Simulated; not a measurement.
# H started in the second kind of void in perovskite KNbO3, 41 atoms, charge 0

Wanted: geometry, frontier levels and spin of the defect cell, compared across PBEsol and HSE06.

Method: density functional theory, PAW datasets, plane waves.

## Step 1: The starting cell

41 atoms (8 K, 8 Nb, 24 O, 1 H); a = 7.973 Å, b = 7.973 Å, c = 7.973 Å, α = 90.00°, β = 90.00°, γ = 90.00°. All atoms were shaken off their sites by about 0.02 Å along each axis. Defect site 1: (0.500, 0.750, 0.500). Starting moments add up to 1 μB.

Plan of the steps: (2) PBEsol relaxation at the single k point (¼, ¼, ¼), on 8 threads of Intel Xeon Platinum 8488C; (3) HSE06 single point at the single k point (¼, ¼, ¼), on 8 threads of Intel Xeon Platinum 8488C.

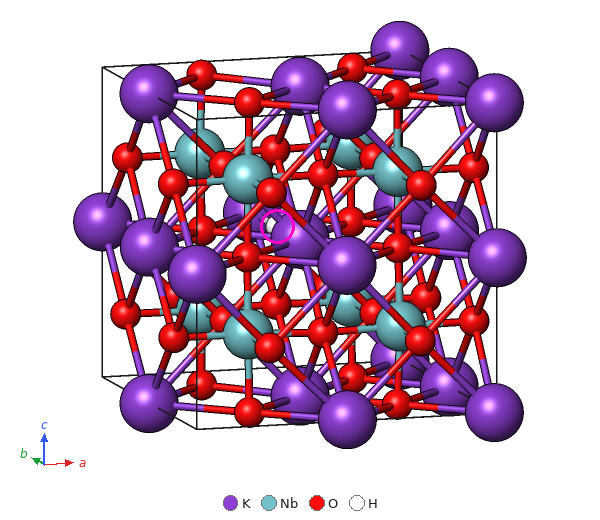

The starting cell, seen slightly off an axis (potassium purple, niobium teal, oxygen red, hydrogen white). Rings mark the defect. Atoms on faces are repeated.

## Step 2: Relaxing the atoms with PBEsol

Contents of in.yaml:

```yaml
crystal:
  lattice:
    - [7.972960, 0.000000, 0.000000]
    - [0.000000, 7.972960, 0.000000]
    - [0.000000, 0.000000, 7.972960]
  atoms:
    - { symbol: K, position: [0.992346, 0.002895, 0.000997] }
    - { symbol: K, position: [0.000804, 0.998076, 0.501026] }
    - { symbol: K, position: [0.997674, 0.497206, 0.999356] }
    - { symbol: K, position: [0.999738, 0.500360, 0.503578] }
    - { symbol: K, position: [0.503830, 0.006696, 0.003474] }
    - { symbol: K, position: [0.500430, 0.999911, 0.502968], spin: 0.143 }
    - { symbol: K, position: [0.501715, 0.499692, 0.996138] }
    - { symbol: K, position: [0.501666, 0.499725, 0.502381], spin: 0.143 }
    - { symbol: Nb, position: [0.248140, 0.244327, 0.253605] }
    - { symbol: Nb, position: [0.248825, 0.249037, 0.753162] }
    - { symbol: Nb, position: [0.250224, 0.746739, 0.244908] }
    - { symbol: Nb, position: [0.246498, 0.750490, 0.750884] }
    - { symbol: Nb, position: [0.755536, 0.245847, 0.251979] }
    - { symbol: Nb, position: [0.749541, 0.254491, 0.749974] }
    - { symbol: Nb, position: [0.747793, 0.752358, 0.247081] }
    - { symbol: Nb, position: [0.750743, 0.752245, 0.753991] }
    - { symbol: O, position: [0.252875, 0.245411, 0.999918] }
    - { symbol: O, position: [0.248210, 0.251671, 0.500048] }
    - { symbol: O, position: [0.252034, 0.747889, 0.003492] }
    - { symbol: O, position: [0.253180, 0.747659, 0.502339], spin: 0.143 }
    - { symbol: O, position: [0.746106, 0.246887, 0.999333] }
    - { symbol: O, position: [0.750014, 0.251629, 0.503623] }
    - { symbol: O, position: [0.754866, 0.748034, 0.998929] }
    - { symbol: O, position: [0.750237, 0.751008, 0.503189], spin: 0.143 }
    - { symbol: O, position: [0.001809, 0.248208, 0.254241] }
    - { symbol: O, position: [0.000525, 0.249033, 0.750019] }
    - { symbol: O, position: [0.999167, 0.749391, 0.245451] }
    - { symbol: O, position: [0.005165, 0.749599, 0.749415] }
    - { symbol: O, position: [0.498621, 0.250482, 0.243792] }
    - { symbol: O, position: [0.499262, 0.250764, 0.753513] }
    - { symbol: O, position: [0.500164, 0.748429, 0.250440], spin: 0.143 }
    - { symbol: O, position: [0.496711, 0.750146, 0.749376], spin: 0.143 }
    - { symbol: O, position: [0.244674, 0.003287, 0.249853] }
    - { symbol: O, position: [0.250574, 0.005112, 0.749687] }
    - { symbol: O, position: [0.251688, 0.501165, 0.254137] }
    - { symbol: O, position: [0.249600, 0.505147, 0.752234] }
    - { symbol: O, position: [0.745540, 0.002345, 0.245369] }
    - { symbol: O, position: [0.748475, 0.001895, 0.747603] }
    - { symbol: O, position: [0.751443, 0.501226, 0.250839] }
    - { symbol: O, position: [0.749324, 0.497637, 0.751741] }
    - { symbol: H, position: [0.503320, 0.746145, 0.501324], spin: 0.143 }
  symmetry: { detect: false }
kpoints:
  mp_grid: { grid: [1, 1, 1], shift: [0.25, 0.25, 0.25] }
hamiltonian:
  xc: pbesol
magnetization:
  spin_polarized: true
scf:
  occupations: { method: fermi_dirac, width: 0.01 }
relax:
  f_tol: 0.03
  max_steps: 80
  escape_saddle: false
  adjacent_minimum: "off"
output:
  forces: true
  eigenvalues: true
  populations: true
```

Launch:

```sh
> dft run in.yaml --threads 8 --pin off --max-ram 13300MiB --runs-dir r --events-out ev --progress --plain
```

The log of the run:

```text
Pseudopotentials: kind: paw
Functional definition: PBEsol
  exchange = pbesol_x
  correlation = pbesol_c
Crystal: 41 atoms, lattice volume = 506.826 Å³
Basis set: ecut = 420 eV, 9843 PW (Γ), exchange–correlation on 108×108×108 points (8 copies of the dense FFT grid, shifted against one another)
Bands: 203, of which v1, the nominal top of the filled ones, is band 161 counted from 1 (160 counted from 0)
Symmetry: 1 space group operations
k-points: 1
Non-local potential: K, projectors of the file, l = 0: 3, l = 1: 2, l = 2: 2
Non-local potential: Nb, projectors of the file, l = 0: 3, l = 1: 2, l = 2: 2, l = 3: 1
Non-local potential: O, projectors of the file, l = 0: 2, l = 1: 2, l = 2: 1
Non-local potential: H, projectors of the file, l = 0: 2, l = 1: 1
PAW form: soft (Blöchl's): semilocal exchange-correlation on the pseudo side does not see the compensation charge
PAW frozen core: K, regenerated for the run's functional, and the local potential with it (the file was generated under x = pbe(κ = 0.804, μ = 0.2195149727645171), c = pbe(β = 0.06672455060314922))
PAW frozen core: Nb, regenerated for the run's functional, and the local potential with it (the file was generated under x = pbe(κ = 0.804, μ = 0.2195149727645171), c = pbe(β = 0.06672455060314922))
PAW frozen core: O, regenerated for the run's functional, and the local potential with it (the file was generated under x = pbe(κ = 0.804, μ = 0.2195149727645171), c = pbe(β = 0.06672455060314922))
PAW one-centre angular grid: K, 110 points (default); XC on 64 Gauss nodes
PAW one-centre angular grid: Nb, 590 points (default); XC on 64 Gauss nodes
PAW one-centre angular grid: O, 110 points (default); XC on 64 Gauss nodes
PAW one-centre angular grid: H, 110 points (default); XC on 64 Gauss nodes
Initial density: superposition of atomic densities (chi_scale 0.1, normalization cell, long waves kept (reshape's long-wave potential 0.03 eV rms))
Starting moments: Σ|m| = 1.001 μB on 7 of 41 sites
Initial wavefunctions: pseudopotential atomic-orbital guess
Functional: x = pbesol(κ = 0.804, μ = 0.12345679012345678), c = pbesol(β = 0.046)
SCF iter   1: F=—  HF=-61610.845460 eV  |F-HF|=—  |Δ(HF+E_count)|=         —  Δρ=3.78e-2 (↑3.78e-2 ↓3.66e-2)  dr2=3.68e1  dr2_m=1.19e-1  M=1.000 μB ∫|m|=1.054 μB  β_m=0.30  ethr=3.10e-3  ⟨swp⟩=6.0  Hψ=1684  notcnv=0  defer=13
Mixer restart at iter 1: flushing history
[... from here the SCF cycle lines were not kept, up to the last twenty ...]
preconditioner: auto → Resta (q_TF=auto, 2.528 Å⁻¹)  ε∞=4.6  [insulator: Δε(μ)=0.299 eV  Ē_g=13.539 eV  σ=0.010 eV  W_gap=1.00  n_scr=146 (ndim 8)  ℏωp=25.6 eV  f_vac=0.000  D(μ)=0.00/eV (n_scr^D=0)  ε∞_Penn≈4.6]
spin=Collinear: Resta preconditioning applied to the charge; magnetization (m = ρ↑ − ρ↓) channel mixes plain (no charge-response kernel on spin).
SCF iter   2: F=—  HF=-61605.800738 eV  |F-HF|=—  |Δ(HF+E_count)|=    5.04e0  Δρ=2.44e-2 (↑2.44e-2 ↓2.38e-2)  dr2=1.36e1  dr2_m=8.73e-2  M=1.000 μB ∫|m|=1.056 μB  β_m=0.49  ethr=3.10e-3  ⟨swp⟩=2.0  Hψ=620  notcnv=0  defer=72
[... 7 lines of SCF cycles left out ...]
SCF iter   9: F=—  HF=-61606.607079 eV  |F-HF|=—  |Δ(HF+E_count)|=   1.36e-5  Δρ=4.60e-5 (↑4.60e-5 ↓4.51e-5)  dr2=2.47e-5  dr2_m=7.13e-7  M=1.000 μB ∫|m|=1.100 μB  β_m=0.75  ethr=1.86e-7  ⟨swp⟩=2.0  Hψ=623  notcnv=0  defer=73
SCF iter  10: F=-61606.607078 eV  HF=-61606.607096 eV  |F-HF|=1.79e-5  |Δ(HF+E_count)|=   1.68e-5  Δρ=3.50e-5 (↑3.50e-5 ↓3.33e-5)  dr2=2.13e-5  dr2_m=8.98e-8  M=1.000 μB ∫|m|=1.100 μB  ethr=7.01e-9  ⟨swp⟩=12.0  Hψ=2089  notcnv=0
SCF 1 converged in 10 iterations: F = -61606.607078 eV  dr2 = 2.13e-5
relax step   1: F+E_penalty+E_count = -61606.60707833 eV  Δ(F+E_penalty+E_count) = +0.000e0 eV  max|allowed force component| = 1.417e0 eV/Å  Δτ_max = 0.0000 Å  (10 SCF iters, dr2 threshold 2.25e-5 eV, accepted)
[... from here on, the SCF cycles and remarks between the steps are left out, and one step in 2 is shown ...]
relax step   2: F+E_penalty+E_count = -61607.10975847 eV  Δ(F+E_penalty+E_count) = -5.027e-1 eV  max|allowed force component| = 4.965e-1 eV/Å  Δτ_max = 0.1995 Å  (8 SCF iters, dr2 threshold 1.00e-4 eV, accepted)
relax step   4: F+E_penalty+E_count = -61607.19395571 eV  Δ(F+E_penalty+E_count) = -2.810e-2 eV  max|allowed force component| = 3.847e-1 eV/Å  Δτ_max = 0.0319 Å  (7 SCF iters, dr2 threshold 1.31e-5 eV, accepted)
relax step   6: F+E_penalty+E_count = -61607.68113094 eV  Δ(F+E_penalty+E_count) = -3.743e-1 eV  max|allowed force component| = 1.635e0 eV/Å  Δτ_max = 0.1954 Å  (8 SCF iters, dr2 threshold 1.00e-4 eV, accepted)
relax step   8: F+E_penalty+E_count = -61608.90467906 eV  Δ(F+E_penalty+E_count) = -5.430e-1 eV  max|allowed force component| = 1.470e0 eV/Å  Δτ_max = 0.1997 Å  (8 SCF iters, dr2 threshold 1.00e-4 eV, accepted)
relax step  10: F+E_penalty+E_count = -61609.19292904 eV  Δ(F+E_penalty+E_count) = -2.473e-1 eV  max|allowed force component| = 5.733e-1 eV/Å  Δτ_max = 0.2000 Å  (7 SCF iters, dr2 threshold 1.00e-4 eV, accepted)
relax step  12: F+E_penalty+E_count = -61609.30527893 eV  Δ(F+E_penalty+E_count) = -5.743e-2 eV  max|allowed force component| = 4.654e-1 eV/Å  Δτ_max = 0.2000 Å  (7 SCF iters, dr2 threshold 7.42e-5 eV, accepted)
relax step  14: F+E_penalty+E_count = -61609.32840845 eV  Δ(F+E_penalty+E_count) = -2.313e-2 eV  max|allowed force component| = 2.610e-1 eV/Å  Δτ_max = 0.0674 Å  (11 SCF iters, accepted)
relax step  16: F+E_penalty+E_count = -61609.35356832 eV  Δ(F+E_penalty+E_count) = -2.516e-2 eV  max|allowed force component| = 9.349e-2 eV/Å  Δτ_max = 0.0500 Å  (10 SCF iters, accepted)
relax step  18: F+E_penalty+E_count = -61609.36660682 eV  Δ(F+E_penalty+E_count) = -5.668e-3 eV  max|allowed force component| = 1.378e-1 eV/Å  Δτ_max = 0.0184 Å  (8 SCF iters, dr2 threshold 2.18e-6 eV, accepted)
relax step  20: F+E_penalty+E_count = -61609.37756433 eV  Δ(F+E_penalty+E_count) = -9.461e-3 eV  max|allowed force component| = 1.250e-1 eV/Å  Δτ_max = 0.0448 Å  (6 SCF iters, dr2 threshold 6.52e-5 eV, accepted)
relax step  22: F+E_penalty+E_count = -61609.37382110 eV  Δ(F+E_penalty+E_count) = +5.002e-3 eV  max|allowed force component| = 2.351e-1 eV/Å  Δτ_max = 0.0403 Å  (9 SCF iters, dr2 threshold 2.99e-6 eV, rejected (line search))
relax step  24: F+E_penalty+E_count = -61609.38164807 eV  Δ(F+E_penalty+E_count) = +2.796e-5 eV  max|allowed force component| = 1.775e-1 eV/Å  Δτ_max = 0.0108 Å  (6 SCF iters, dr2 threshold 4.23e-6 eV, rejected (line search))
relax step  25: F+E_penalty+E_count = -61609.38235003 eV  Δ(F+E_penalty+E_count) = -6.740e-4 eV  max|allowed force component| = 2.516e-2 eV/Å  Δτ_max = 0.0053 Å  (7 SCF iters, accepted)
SCF converged after 7 iterations
Magnetization: 1.0000 μB (161.0000 up, 160.0000 down)
Absolute magnetization: 1.1666 μB (∫|ρ↑−ρ↓|, with the PAW one-centre terms)
Spin contamination: 0.0023 ħ² per cell (⟨S²⟩ above its minimum at these occupations)
Per-site moments (μB) at R_I (Å): [(0.0009358726919001474, 1.143412185624681), (0.0007233942599516272, 1.132044640445596), (0.0009359556220144615, 1.136922963574588), (0.0007959575431106014, 1.1316524857697552), (0.0005217516844779371, 1.1306133055007905), (0.0004129868453995161, 0.9447430581233889), (0.0007248459661197746, 1.1393000892692262), (0.0002575497558301049, 0.9669440245674488), (0.00267 [...]
Free energy (F): -61609.382350 eV
Harris-Foulkes:  -61609.382350 eV  (|F-HF|=2.32e-8)
Internal energy: -61609.382348 eV  (E = F + TS)
E sigma→0 (E₀):  -61609.382349 eV
Entropy (-TS):   -0.000002 eV (-0.000 meV/atom)
Fermi energy:    11.023315 eV
--- Per-component energies (eV) ---
  E_band       = -1725.285266
  E_kinetic    = 9420.028639
  E_local      = -18948.673811  (includes V_loc(G=0)·N_el)
  E_nonlocal   = 2198.929410
  E_hartree    = 6417.620013
  E_xc         = -4235.594698
  E_vxc        = -5283.954170  (∫ρ·V_xc dr)
  E_paw        = -33880.261946  (= ΣΔE_a)
  E_vpaw       = -1946.912765  (= ΣTr[D̂ρ^β])
  E_aug_tail   = 0.057612  (compensation charges beyond the density's cutoff)
  E_ewald      = -22584.707230
  E_core_change = 3.219663  (= ΣΔE_core)
  E_smearing   = -0.000002  (= −TS)
  E_closure    = 0.000000  (closes the sum)
  Σ components = -61609.382350   (vs F -61609.382350, Δ=0.00e0)
--- Forces (eV/Å), atoms counted from 1 ---
  atom   1  K     -0.00013652    -0.00268888    -0.00127571
  atom   2  K     -0.00007524     0.00148896    -0.00189215
[... 3 atoms left out ...]
  atom   6  K      0.00187183     0.00314700    -0.00510769
[... 1 atom left out ...]
  atom   8  K      0.00155299    -0.00135165    -0.00438279
  atom   9  Nb    -0.00760055     0.00173529    -0.00729463
[... 2 atoms left out ...]
  atom  12  Nb    -0.02272292    -0.00374556     0.01170296
  atom  13  Nb     0.00444950     0.00005638    -0.01042098
[... 1 atom left out ...]
  atom  15  Nb     0.00281950     0.00193659     0.00727764
  atom  16  Nb     0.02289660     0.00353180    -0.00460213
[... 3 atoms left out ...]
  atom  20  O     -0.00081285     0.00065160     0.00009238
[... 3 atoms left out ...]
  atom  24  O      0.00421175    -0.00095972     0.00003547
[... 3 atoms left out ...]
  atom  28  O     -0.00666090    -0.00255849     0.00363790
[... 2 atoms left out ...]
  atom  31  O      0.00175417     0.00245499    -0.00066201
  atom  32  O      0.00851858     0.00285584    -0.00665703
[... 8 atoms left out ...]
  atom  41  H     -0.00678138     0.00107858     0.02516308
  max |Σ_I F_I| component: 5.76e-5 eV/Å
--- Band table (eV) ---
[... 2 lines left out ...]
--- Relaxed structure (25 steps of the walk, 21 accepted, 0 SCFs on fresh bases) ---
  F+E_penalty+E_count = -61609.38235003 eV   max|allowed force component| = 2.516e-2 eV/Å
  atoms:
    - { symbol: K, position: [0.9978320602743731, -0.004083319059487092, 0.0005172587540546381] }
    - { symbol: K, position: [-0.0034320374733064905, 0.9961219281336416, 0.49302567080107224] }
[... 3 atoms left out ...]
    - { symbol: K, position: [0.49571865802024806, 1.0133397702578346, 0.4870905932503795] }
[... 1 atom left out ...]
    - { symbol: K, position: [0.49697503052279457, 0.48401211981273307, 0.4905943841882849] }
[... 3 atoms left out ...]
    - { symbol: Nb, position: [0.2402669882808193, 0.7411143324136458, 0.7482343298664159] }
[... 2 atoms left out ...]
    - { symbol: Nb, position: [0.7454589028393853, 0.7426452115765265, 0.25237134460680594] }
[... 4 atoms left out ...]
    - { symbol: O, position: [0.25140853957592735, 0.7538576956377292, 0.500825507468359] }
[... 3 atoms left out ...]
    - { symbol: O, position: [0.7433085534087109, 0.7533640883447074, 0.5028442005308384] }
[... 6 atoms left out ...]
    - { symbol: O, position: [0.5003437148943457, 0.7544863905273599, 0.2512075329009785] }
    - { symbol: O, position: [0.5019712516387753, 0.75559472071583, 0.7301237861631156] }
[... 8 atoms left out ...]
    - { symbol: H, position: [0.5155914060887976, 0.7532122195648311, 0.6073201427952721] }
--- Löwdin populations: 41 sites ---
  site symbol       q [e]    m [muB]
     0      K      8.1931     0.0005
     1      K      8.1956     0.0007
[... 3 atoms left out ...]
     5      K      8.1908     0.0010
[... 1 atom left out ...]
     7      K      8.1901     0.0012
[... 3 atoms left out ...]
    11     Nb     11.6341     0.2788
[... 2 atoms left out ...]
    14     Nb     11.6154     0.2138
[... 4 atoms left out ...]
    19      O      6.7008    -0.0017
[... 3 atoms left out ...]
    23      O      6.7204     0.0120
[... 6 atoms left out ...]
    30      O      6.6868     0.0158
    31      O      6.6848     0.0001
[... 8 atoms left out ...]
    40      H      0.6535     0.0075
  spilling = 0.005340 (of n_electrons = 321.000000)
```

It took 2.1 min on 8 threads of Intel Xeon Platinum 8488C, shared host; peak memory 1.5 GiB.

Recorded steps of the relaxation:

```csv
accepted step,energy change (eV),largest force component (eV/Å),SCF cycles
1,0.000,1.417,10
2,-0.503,0.496,8
3,-0.559,0.326,7
4,-0.587,0.385,7
5,-0.700,0.839,8
6,-1.074,1.635,8
7,-1.755,2.157,7
8,-2.298,1.470,8
9,-2.339,3.071,8
10,-2.586,0.573,7
11,-2.641,1.090,7
12,-2.698,0.465,7
13,-2.721,0.261,11
14,-2.746,0.093,10
15,-2.754,0.130,10
16,-2.760,0.138,8
17,-2.761,0.255,7
18,-2.770,0.125,6
19,-2.772,0.112,5
20,-2.775,0.085,9
21,-2.775,0.025,7
```

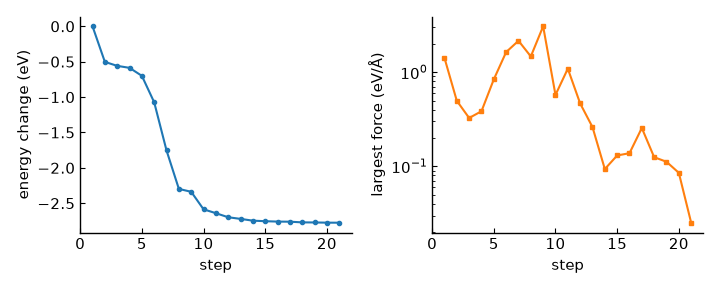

Energy and largest force component along the relaxation.

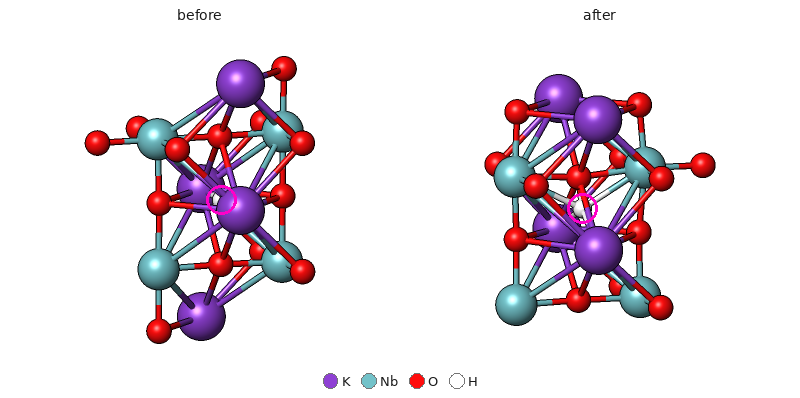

The atoms within about 4 Å of the defect, before and after. The placed atom is ringed.

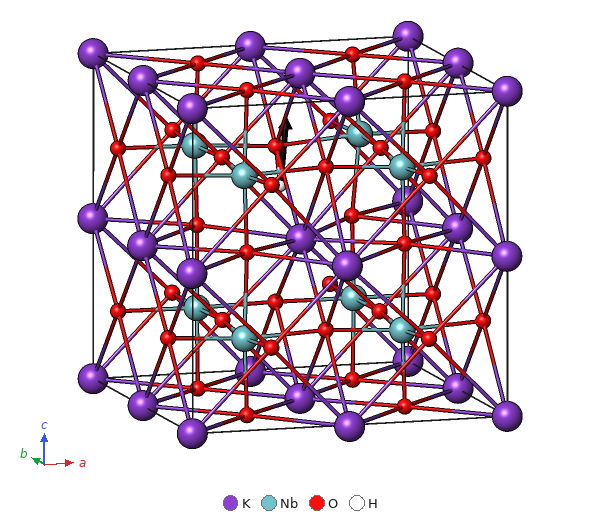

The relaxed cell; black arrows show the larger shifts of the atoms, drawn 2.0 times longer.

Neighbours of the placed atom H41, before and after:

```csv
atom,before (Å),after (Å),own shift (Å)
O32,1.979,0.985,0.165
O24,1.969,1.998,0.058
O20,1.994,2.271,0.053
K6,2.023,2.290,0.170
Nb16,2.820,2.306,0.139
K8,1.965,2.344,0.161
Nb12,2.855,2.468,0.092
O31,2.001,2.842,0.049
```

At the single k point (¼, ¼, ¼) the filled levels end at 10.906 eV and the empty ones begin at 11.141 eV, a spacing of 0.24 eV.

Largest Löwdin moments: Nb12 +0.28, Nb16 +0.25, Nb15 +0.21, Nb11 +0.20.

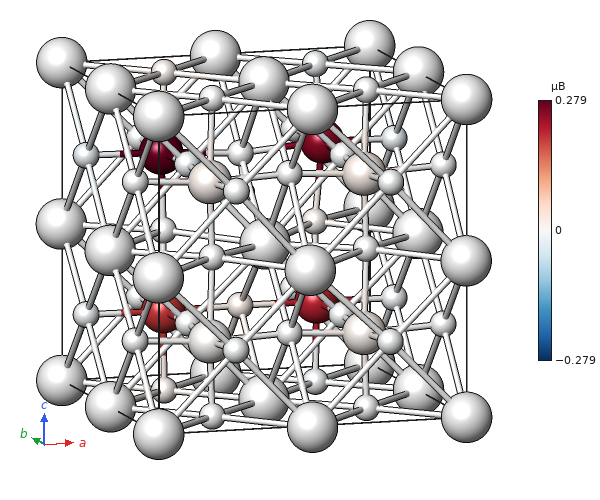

The cell with each atom coloured by its Löwdin moment.

[end of part 1 of 2]
